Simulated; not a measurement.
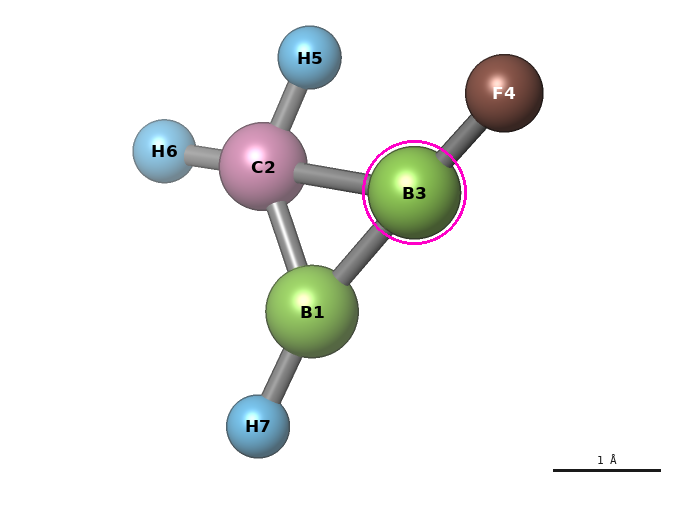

Orthographic view. Atoms fade into the background with distance from the viewer. The geometry was computed by an optimisation with PBE-D4/def2-SVP. No frequency run is at hand to confirm it as a minimum.

Which atoms are bonded to the circled atom?

The circled atom is B3; it is bonded to B1, C2, F4.

Which atom is farthest from the viewer?

H6, 1.0 Å behind the mean position.

Which two atoms are farthest apart in space?

F4 and H7, 4.01 Å.

The calculation behind this (7 atoms in its input) took 7 s of wall time on 2 threads of Intel Xeon 6975P-C. The host was shared, and the program was a development build.
